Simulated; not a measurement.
Geometry relaxation of YbPt2Si2 (part 1 of 2)

The run: geometry relaxation of YbPt2Si2 (I4/mmm, 5 atoms in the cell). Method and program: DFT PBEsol, scalar-relativistic, plane waves, PAW, no spin polarisation.

The structure was built on a prototype by a generator; it need not be a known phase. Figures and captions count atoms from 1; the log counts them from 0 in places.

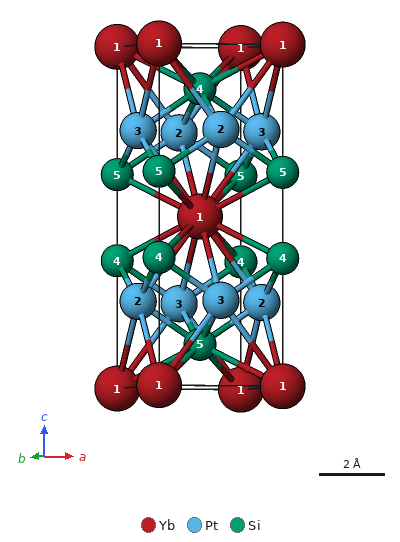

The input geometry (ball-and-stick view of the cell 2 times as large as that of the calculation, set on its symmetry axes, seen at an oblique angle; atoms are numbered from 1 in the order of the input). An atom can appear more than once, as a periodic image.

### The input
```yaml
crystal:
  lattice:
    - [-2.009709, 2.009709, 5.26304982]
    - [2.009709, -2.009709, 5.26304982]
    - [2.009709, 2.009709, -5.26304982]
  atoms:
    - { symbol: Yb, position: [0.0, 0.0, 0.0] }
    - { symbol: Pt, position: [0.75, 0.25, 0.5] }
    - { symbol: Pt, position: [0.25, 0.75, 0.5] }
    - { symbol: Si, position: [0.374, 0.374, 0.0] }
    - { symbol: Si, position: [0.626, 0.626, 0.0] }
basis:
  ecutwfc: 420
kpoints:
  mp_grid: { grid: [8, 8, 8] }
hamiltonian:
  xc: pbesol
scf:
  occupations: { method: gaussian, width: 0.1 }
output:
  forces: true
  stress: true
  eigenvalues: true
relax:
  adjacent_minimum: "off"
  f_tol: 0.05
  max_steps: 80
  cell: { stress_tol: 0.5 }
```

Machine: 8 threads of AMD EPYC (Zen 5), 32 GiB of memory available, shared host.

Command:
```bash
dft run input.yaml --threads 8 --pin off --max-ram 14336MiB --backend cpu --events-out ev --progress --plain --runs-dir out
```

### The program's output
```
basis.fft_grid_basis auto: the FFT boxes are laid along the combinations [[1, 0, 1], [0, 1, 1], [0, 0, 1]] of the cell's own vectors, 4.019, 4.019 and 5.981 Å long. The dense box has 27×27×40 points. Along the cell's own vectors, as sized, it would have 40×40×40, 2.19 times as many. Of the 16 symmetry operations that the crystal satisfies within crystal.symmetry.tolerance (time reversal apart; of a slab, those that keep its plane) the dense box along the cell's own vectors carries 16, and the one as laid loses 12 of those. basis.fft_grid_basis: typed keeps the cell's own vectors: state it where this run's energies or levels are differenced outside the engine with another run's, or held beside a run that keeps those vectors.
Engine: dft, x86_64-unknown-linux-gnu
Pseudopotentials: kind: paw
Pseudopotential: Yb, paw, valence charge 24, recommended cutoff 420 eV (normal), Yb.paw
Pseudopotential: Pt, paw, valence charge 18, recommended cutoff 420 eV (normal), Pt.paw
Pseudopotential: Si, paw, valence charge 4, recommended cutoff 420 eV (normal), Si.paw
Functional definition: PBEsol
  exchange = pbesol_x
  correlation = pbesol_c
Crystal: 5 atoms, lattice volume = 85.028 Å³
Basis set: ecut = 420 eV, 1637 PW (Γ), FFT grids on a1+a3, a2+a3, a3, exchange–correlation on 54×54×80 points (8 copies of the dense FFT grid, shifted against one another)
Bands: 41, of which v1, the nominal top of the filled ones, is band 34 counted from 1 (33 counted from 0)
Symmetry: 16 space group operations
Space group: I4/mmm (ITA 139), of the structure as read, at distance tolerance 4.4e-5 Å
k-points: 59 of 512
Non-local potential: Yb, projectors of the file, l = 0: 3, l = 1: 2, l = 2: 2, l = 3: 3
Non-local potential: Pt, projectors of the file, l = 0: 3, l = 1: 2, l = 2: 2, l = 3: 1
Non-local potential: Si, projectors of the file, l = 0: 2, l = 1: 2, l = 2: 2
PAW form: soft (Blöchl's): semilocal exchange-correlation on the pseudo side does not see the compensation charge
PAW frozen core: Yb, regenerated for the run's functional, and the local potential with it (the file was generated under x = pbe(κ = 0.804, μ = 0.2195149727645171), c = pbe(β = 0.06672455060314922))
PAW frozen core: Pt, regenerated for the run's functional, and the local potential with it (the file was generated under x = pbe(κ = 0.804, μ = 0.2195149727645171), c = pbe(β = 0.06672455060314922))
PAW frozen core: Si, regenerated for the run's functional, and the local potential with it (the file was generated under x = pbe(κ = 0.804, μ = 0.2195149727645171), c = pbe(β = 0.06672455060314922))
PAW one-centre angular grid: Yb, 590 points (default); XC on 64 Gauss nodes
PAW one-centre angular grid: Pt, 590 points (default); XC on 64 Gauss nodes
PAW one-centre angular grid: Si, 110 points (default); XC on 64 Gauss nodes
Initial density: superposition of atomic densities (neutral atoms: chi_scale 0, normalization atom), corrected by the library's trained network
Initial wavefunctions: pseudopotential atomic-orbital guess
Functional: x = pbesol(κ = 0.804, μ = 0.12345679012345678), c = pbesol(β = 0.046)
SCF iter   1: F=—  HF=-39691.767094 eV  |F-HF|=—  |Δ(HF+E_count)|=         —  Δρ=1.39e-2  dr2=2.10e-1  ethr=1.77e-3  ⟨swp⟩=6.6  Hψ=10878  notcnv=0  defer=2
preconditioner: auto → Kerker (q_TF=auto, 2.629 Å⁻¹)  [metal: Δε(μ)=0.013 eV  Ē_g=9.130 eV  σ=0.100 eV  W_gap=0.08  n_scr=32 (ndim 8)  ℏωp=28.5 eV  f_vac=0.000  D(μ)=2.97/eV (n_scr^D=32)]
SCF iter   2: F=—  HF=-39691.754013 eV  |F-HF|=—  |Δ(HF+E_count)|=   1.31e-2  Δρ=4.74e-3  dr2=3.27e-2  ethr=3.09e-4  ⟨swp⟩=1.8  Hψ=3436  notcnv=0  defer=5
SCF iter   3: F=—  HF=-39691.750398 eV  |F-HF|=—  |Δ(HF+E_count)|=   3.61e-3  Δρ=1.03e-3  dr2=2.14e-3  ethr=4.82e-5  ⟨swp⟩=1.8  Hψ=2974  notcnv=0  defer=5
SCF iter   4: F=—  HF=-39691.750144 eV  |F-HF|=—  |Δ(HF+E_count)|=   2.55e-4  Δρ=4.93e-4  dr2=3.88e-4  ethr=3.15e-6  ⟨swp⟩=2.0  Hψ=3680  notcnv=0  defer=5
SCF iter   5: F=—  HF=-39691.750077 eV  |F-HF|=—  |Δ(HF+E_count)|=   6.63e-5  Δρ=1.89e-4  dr2=4.17e-5  ethr=5.71e-7  ⟨swp⟩=2.0  Hψ=3585  notcnv=0  defer=5
SCF iter   6: F=—  HF=-39691.750045 eV  |F-HF|=—  |Δ(HF+E_count)|=   3.26e-5  Δρ=1.36e-4  dr2=1.29e-5  ethr=6.13e-8  ⟨swp⟩=2.0  Hψ=4073  notcnv=0  defer=5
SCF iter   7: F=—  HF=-39691.750044 eV  |F-HF|=—  |Δ(HF+E_count)|=   8.72e-7  Δρ=5.76e-5  dr2=2.76e-6  ethr=1.89e-8  ⟨swp⟩=1.5  Hψ=2413  notcnv=0  defer=6
SCF iter   8: F=—  HF=-39691.750044 eV  |F-HF|=—  |Δ(HF+E_count)|=   4.14e-7  Δρ=1.00e-5  dr2=1.00e-7  ethr=4.06e-9  ⟨swp⟩=2.0  Hψ=4100  notcnv=0  defer=6
SCF iter   9: F=-39691.750043 eV  HF=-39691.750044 eV  |F-HF|=2.83e-8  |Δ(HF+E_count)|=   2.09e-8  Δρ=7.26e-6  dr2=4.23e-8  ethr=1.47e-10  ⟨swp⟩=10.8  Hψ=12884  notcnv=0
SCF 1 converged in 9 iterations: F = -39691.750043 eV  dr2 = 4.23e-8
  greatest PAW one-centre occupation: 1.000 electrons in one spin orbital (limit 2), on the Pt atom at site 2 (counted from 0), in its partial waves of l = 0
relax step   1: F+E_penalty+E_count = -39691.75004348 eV  Δ(F+E_penalty+E_count) = +0.000e0 eV  max|allowed force component| = 1.618e0 eV/Å  Δτ_max = 0.0000 Å  P = +2.018 GPa  Ω = 85.028 Å³  (9 SCF iters, dr2 threshold 1.00e-7 eV, accepted)
Crystal: 5 atoms, lattice volume = 83.651 Å³
Basis set: ecut = 420 eV, 1661 PW (Γ), FFT grids on a1+a3, a2+a3, a3, exchange–correlation on 54×54×80 points (8 copies of the dense FFT grid, shifted against one another)
Initial density: handed on by an earlier stage of this run
Initial wavefunctions: those handed on with the density
iter 1 solved again at ethr=4.28e-4 eV; its pass at ethr=3.10e-3 eV (dr2=2.91e-1 eV) is discarded
SCF iter   1: F=—  HF=-39692.122671 eV  |F-HF|=—  |Δ(HF+E_count)|=         —  Δρ=1.79e-2  dr2=2.94e-1  ethr=4.28e-4  ⟨swp⟩=2.0  Hψ=17324  notcnv=0
preconditioner: auto → Kerker (q_TF=auto, 2.636 Å⁻¹)  [metal: Δε(μ)=0.006 eV  Ē_g=9.070 eV  σ=0.100 eV  W_gap=0.04  n_scr=32 (ndim 8)  ℏωp=28.7 eV  f_vac=0.000  D(μ)=5.08/eV (n_scr^D=36)]
SCF iter   2: F=—  HF=-39692.093654 eV  |F-HF|=—  |Δ(HF+E_count)|=   2.90e-2  Δρ=9.13e-3  dr2=9.32e-2  ethr=4.28e-4  ⟨swp⟩=1.7  Hψ=2471  notcnv=0
SCF iter   3: F=—  HF=-39692.082348 eV  |F-HF|=—  |Δ(HF+E_count)|=   1.13e-2  Δρ=1.72e-3  dr2=2.24e-3  ethr=1.37e-4  ⟨swp⟩=3.0  Hψ=3975  notcnv=0
SCF iter   4: F=—  HF=-39692.081574 eV  |F-HF|=—  |Δ(HF+E_count)|=   7.75e-4  Δρ=4.05e-4  dr2=2.74e-4  ethr=3.29e-6  ⟨swp⟩=3.2  Hψ=5585  notcnv=0
SCF iter   5: F=—  HF=-39692.081575 eV  |F-HF|=—  |Δ(HF+E_count)|=   1.18e-6  Δρ=1.65e-4  dr2=6.41e-5  ethr=4.03e-7  ⟨swp⟩=2.1  Hψ=4090  notcnv=0
SCF iter   6: F=—  HF=-39692.081567 eV  |F-HF|=—  |Δ(HF+E_count)|=   7.39e-6  Δρ=9.30e-5  dr2=5.64e-6  ethr=9.43e-8  ⟨swp⟩=2.4  Hψ=4414  notcnv=0
SCF iter   7: F=—  HF=-39692.081565 eV  |F-HF|=—  |Δ(HF+E_count)|=   1.98e-6  Δρ=2.93e-5  dr2=1.02e-6  ethr=8.30e-9  ⟨swp⟩=3.3  Hψ=5311  notcnv=0
SCF iter   8: F=—  HF=-39692.081566 eV  |F-HF|=—  |Δ(HF+E_count)|=   1.18e-7  Δρ=1.63e-5  dr2=5.30e-7  ethr=7.35e-10  ⟨swp⟩=10.8  Hψ=15817  notcnv=0
SCF iter   9: F=-39692.081565 eV  HF=-39692.081565 eV  |F-HF|=1.95e-8  |Δ(HF+E_count)|=   1.02e-7  Δρ=4.23e-6  dr2=2.11e-8  ethr=7.35e-10  ⟨swp⟩=6.1  Hψ=11007  notcnv=0
SCF 2 converged in 9 iterations: F = -39692.081565 eV  dr2 = 2.11e-8
relax step   2: F+E_penalty+E_count = -39692.08156542 eV  Δ(F+E_penalty+E_count) = -3.315e-1 eV  max|allowed force component| = 4.002e-1 eV/Å  Δτ_max = 0.0772 Å  P = +0.380 GPa  Ω = 83.651 Å³  energy of the carried Pulay correction = +4.633e-4 eV  (9 SCF iters, dr2 threshold 5.00e-7 eV, accepted)
Crystal: 5 atoms, lattice volume = 82.993 Å³
Basis set: ecut = 420 eV, 1653 PW (Γ), FFT grids on a1+a3, a2+a3, a3, exchange–correlation on 54×54×80 points (8 copies of the dense FFT grid, shifted against one another)
iter 1 solved again at ethr=6.00e-5 eV; its pass at ethr=3.10e-3 eV (dr2=4.08e-2 eV) is discarded
SCF iter   1: F=—  HF=-39692.094451 eV  |F-HF|=—  |Δ(HF+E_count)|=         —  Δρ=6.22e-3  dr2=4.08e-2  ethr=6.00e-5  ⟨swp⟩=2.4  Hψ=15995  notcnv=0
preconditioner: auto → Kerker (q_TF=auto, 2.639 Å⁻¹)  [metal: Δε(μ)=0.022 eV  Ē_g=9.137 eV  σ=0.100 eV  W_gap=0.13  n_scr=32 (ndim 8)  ℏωp=28.8 eV  f_vac=0.000  D(μ)=4.40/eV (n_scr^D=36)]
SCF iter   2: F=—  HF=-39692.089545 eV  |F-HF|=—  |Δ(HF+E_count)|=   4.91e-3  Δρ=3.21e-3  dr2=1.42e-2  ethr=6.00e-5  ⟨swp⟩=1.0  Hψ=2419  notcnv=0
SCF iter   3: F=—  HF=-39692.087328 eV  |F-HF|=—  |Δ(HF+E_count)|=   2.22e-3  Δρ=6.11e-4  dr2=2.47e-4  ethr=2.08e-5  ⟨swp⟩=2.0  Hψ=3546  notcnv=0
SCF iter   4: F=—  HF=-39692.087337 eV  |F-HF|=—  |Δ(HF+E_count)|=   8.45e-6  Δρ=1.84e-4  dr2=3.58e-5  ethr=3.63e-7  ⟨swp⟩=3.1  Hψ=5348  notcnv=0
SCF iter   5: F=—  HF=-39692.087332 eV  |F-HF|=—  |Δ(HF+E_count)|=   5.10e-6  Δρ=6.42e-5  dr2=1.00e-5  ethr=5.27e-8  ⟨swp⟩=2.4  Hψ=4613  notcnv=0
SCF iter   6: F=—  HF=-39692.087330 eV  |F-HF|=—  |Δ(HF+E_count)|=   1.64e-6  Δρ=4.17e-5  dr2=1.09e-6  ethr=1.47e-8  ⟨swp⟩=2.7  Hψ=4450  notcnv=0
SCF iter   7: F=-39692.087329 eV  HF=-39692.087329 eV  |F-HF|=2.71e-7  |Δ(HF+E_count)|=   5.47e-7  Δρ=9.36e-6  dr2=1.36e-7  ethr=7.35e-10  ⟨swp⟩=11.1  Hψ=16329  notcnv=0
SCF 3 converged in 7 iterations: F = -39692.087329 eV  dr2 = 1.36e-7
relax step   3: F+E_penalty+E_count = -39692.08732921 eV  Δ(F+E_penalty+E_count) = -5.764e-3 eV  max|allowed force component| = 3.074e-1 eV/Å  Δτ_max = 0.0246 Å  P = +0.981 GPa  Ω = 82.993 Å³  energy of the carried Pulay correction = +6.874e-4 eV  (7 SCF iters, dr2 threshold 5.00e-7 eV, accepted)
Crystal: 5 atoms, lattice volume = 83.941 Å³
iter 1 solved again at ethr=4.04e-5 eV; its pass at ethr=3.10e-3 eV (dr2=2.75e-2 eV) is discarded
SCF iter   1: F=—  HF=-39692.099018 eV  |F-HF|=—  |Δ(HF+E_count)|=         —  Δρ=3.67e-3  dr2=2.44e-2  ethr=4.04e-5  ⟨swp⟩=3.0  Hψ=14902  notcnv=0
preconditioner: auto → Kerker (q_TF=auto, 2.634 Å⁻¹)  [metal: Δε(μ)=0.024 eV  Ē_g=9.142 eV  σ=0.100 eV  W_gap=0.14  n_scr=32 (ndim 8)  ℏωp=28.7 eV  f_vac=0.000  D(μ)=4.08/eV (n_scr^D=32)]
SCF iter   2: F=—  HF=-39692.095643 eV  |F-HF|=—  |Δ(HF+E_count)|=   3.37e-3  Δρ=1.97e-3  dr2=9.58e-3  ethr=3.58e-5  ⟨swp⟩=1.1  Hψ=2452  notcnv=0
SCF iter   3: F=—  HF=-39692.094568 eV  |F-HF|=—  |Δ(HF+E_count)|=   1.08e-3  Δρ=9.09e-4  dr2=6.50e-4  ethr=1.41e-5  ⟨swp⟩=2.1  Hψ=3633  notcnv=0
SCF iter   4: F=—  HF=-39692.094435 eV  |F-HF|=—  |Δ(HF+E_count)|=   1.33e-4  Δρ=3.25e-4  dr2=2.05e-4  ethr=9.56e-7  ⟨swp⟩=3.1  Hψ=5230  notcnv=0
SCF iter   5: F=—  HF=-39692.094457 eV  |F-HF|=—  |Δ(HF+E_count)|=   2.24e-5  Δρ=1.41e-4  dr2=5.16e-5  ethr=3.02e-7  ⟨swp⟩=1.7  Hψ=3071  notcnv=0
SCF iter   6: F=—  HF=-39692.094452 eV  |F-HF|=—  |Δ(HF+E_count)|=   5.71e-6  Δρ=2.89e-5  dr2=9.15e-7  ethr=7.59e-8  ⟨swp⟩=2.4  Hψ=4067  notcnv=0
SCF iter   7: F=—  HF=-39692.094452 eV  |F-HF|=—  |Δ(HF+E_count)|=   2.27e-7  Δρ=2.84e-5  dr2=1.32e-6  ethr=7.35e-10  ⟨swp⟩=10.9  Hψ=16509  notcnv=0
SCF iter   8: F=-39692.094451 eV  HF=-39692.094452 eV  |F-HF|=6.99e-8  |Δ(HF+E_count)|=   2.36e-7  Δρ=5.33e-6  dr2=2.99e-8  ethr=7.35e-10  ⟨swp⟩=5.7  Hψ=13910  notcnv=0
SCF 4 converged in 8 iterations: F = -39692.094451 eV  dr2 = 2.99e-8
relax step   4: F+E_penalty+E_count = -39692.09445149 eV  Δ(F+E_penalty+E_count) = -7.122e-3 eV  max|allowed force component| = 5.254e-2 eV/Å  Δτ_max = 0.0124 Å  P = -0.521 GPa  Ω = 83.941 Å³  energy of the carried Pulay correction = +3.652e-4 eV  (8 SCF iters, dr2 threshold 5.00e-7 eV, accepted)
Crystal: 5 atoms, lattice volume = 83.679 Å³
iter 1 solved again at ethr=6.86e-7 eV; its pass at ethr=3.10e-3 eV (dr2=4.66e-4 eV) is discarded
SCF iter   1: F=—  HF=-39692.095120 eV  |F-HF|=—  |Δ(HF+E_count)|=         —  Δρ=5.36e-4  dr2=5.43e-4  ethr=6.86e-7  ⟨swp⟩=3.0  Hψ=13497  notcnv=0
preconditioner: auto → Kerker (q_TF=auto, 2.636 Å⁻¹)  [metal: Δε(μ)=0.004 eV  Ē_g=9.137 eV  σ=0.100 eV  W_gap=0.02  n_scr=32 (ndim 8)  ℏωp=28.7 eV  f_vac=0.000  D(μ)=4.22/eV (n_scr^D=32)]
SCF iter   2: F=—  HF=-39692.095048 eV  |F-HF|=—  |Δ(HF+E_count)|=   7.21e-5  Δρ=2.98e-4  dr2=1.83e-4  ethr=6.86e-7  ⟨swp⟩=1.1  Hψ=2460  notcnv=0
SCF iter   3: F=—  HF=-39692.095071 eV  |F-HF|=—  |Δ(HF+E_count)|=   2.29e-5  Δρ=1.32e-4  dr2=1.43e-5  ethr=2.70e-7  ⟨swp⟩=2.1  Hψ=3674  notcnv=0
SCF iter   4: F=—  HF=-39692.095068 eV  |F-HF|=—  |Δ(HF+E_count)|=   2.82e-6  Δρ=4.99e-5  dr2=4.42e-6  ethr=2.10e-8  ⟨swp⟩=3.1  Hψ=5511  notcnv=0
SCF iter   5: F=—  HF=-39692.095068 eV  |F-HF|=—  |Δ(HF+E_count)|=   2.34e-7  Δρ=1.72e-5  dr2=7.31e-7  ethr=6.50e-9  ⟨swp⟩=1.9  Hψ=2853  notcnv=0
SCF iter   6: F=-39692.095068 eV  HF=-39692.095068 eV  |F-HF|=1.08e-7  |Δ(HF+E_count)|=   4.05e-8  Δρ=9.16e-6  dr2=1.03e-7  ethr=7.35e-10  ⟨swp⟩=9.7  Hψ=15131  notcnv=0
SCF 5 converged in 6 iterations: F = -39692.095068 eV  dr2 = 1.03e-7
relax step   5: F+E_penalty+E_count = -39692.09506799 eV  Δ(F+E_penalty+E_count) = -6.165e-4 eV  max|allowed force component| = 1.567e-3 eV/Å  Δτ_max = 0.0018 Å  P = +0.036 GPa  Ω = 83.679 Å³  energy of the carried Pulay correction = +4.539e-4 eV  (6 SCF iters, dr2 threshold 5.00e-7 eV, accepted)
Basis set: ecut = 420 eV, 1661 PW (Γ), FFT grids on a1+a3, a2+a3, a3, exchange–correlation on 60×60×80 points (8 copies of the dense FFT grid, shifted against one another)
Initial wavefunctions: pseudopotential atomic-orbital guess (no wavefunctions were taken with the density)
iter 1 solved again at ethr=2.91e-8 eV; its pass at ethr=3.10e-3 eV (dr2=1.98e-5 eV) is discarded
SCF iter   1: F=—  HF=-39692.094887 eV  |F-HF|=—  |Δ(HF+E_count)|=         —  Δρ=1.09e-4  dr2=1.22e-6  ethr=2.91e-8  ⟨swp⟩=4.3  Hψ=19819  notcnv=0
preconditioner: auto → Kerker (q_TF=auto, 2.636 Å⁻¹)  [metal: Δε(μ)=0.004 eV  Ē_g=9.140 eV  σ=0.100 eV  W_gap=0.02  n_scr=32 (ndim 8)  ℏωp=28.7 eV  f_vac=0.000  D(μ)=4.21/eV (n_scr^D=32)]
SCF iter   2: F=—  HF=-39692.094877 eV  |F-HF|=—  |Δ(HF+E_count)|=   9.26e-6  Δρ=5.50e-5  dr2=3.13e-7  ethr=1.80e-9  ⟨swp⟩=2.0  Hψ=3301  notcnv=0
SCF iter   3: F=—  HF=-39692.094878 eV  |F-HF|=—  |Δ(HF+E_count)|=   6.25e-7  Δρ=4.61e-6  dr2=9.33e-9  ethr=4.60e-10  ⟨swp⟩=2.0  Hψ=4422  notcnv=0
iter 4 did not close the SCF: its close was put off for the readings that it lacked (scf_convergence_deferred on its scf_iter line)
SCF iter   4: F=-39692.094878 eV  HF=-39692.094878 eV  |F-HF|=2.39e-9  |Δ(HF+E_count)|=   3.53e-9  Δρ=1.83e-6  dr2=2.86e-9  ethr=1.37e-11  ⟨swp⟩=2.4  Hψ=4464  notcnv=0
iter 5 did not close the SCF: its close was put off for the readings that it lacked (scf_convergence_deferred on its scf_iter line)
SCF iter   5: F=-39692.094878 eV  HF=-39692.094878 eV  |F-HF|=1.09e-9  |Δ(HF+E_count)|=  1.96e-10  Δρ=7.97e-7  dr2=3.81e-10  ethr=4.21e-12  ⟨swp⟩=2.0  Hψ=3960  notcnv=0
SCF iter   6: F=-39692.094878 eV  HF=-39692.094878 eV  |F-HF|=8.00e-11  |Δ(HF+E_count)|=  2.26e-10  Δρ=2.42e-7  dr2=6.71e-11  ethr=1.00e-12  ⟨swp⟩=3.6  Hψ=10067  notcnv=0
SCF 6 converged in 6 iterations: F = -39692.094878 eV  dr2 = 6.71e-11
relax step   6: F+E_penalty+E_count = -39692.09487797 eV  Δ(F+E_penalty+E_count) = +1.900e-4 eV  max|allowed force component| = 1.657e-3 eV/Å  Δτ_max = 0.0000 Å  P = +0.032 GPa  Ω = 83.679 Å³  stress off target by 8.04e-2 GPa  SCF on the basis re-selected at this cell (its energy is not comparable with the rows above)  (6 SCF iters)
```

The PBEsol cell relaxation behind this (5 atoms in its input) took 4.7 s of wall time on 8 threads of AMD EPYC 9R45 (Zen 5). The machine was shared, so the time is rough. The program was a development build.
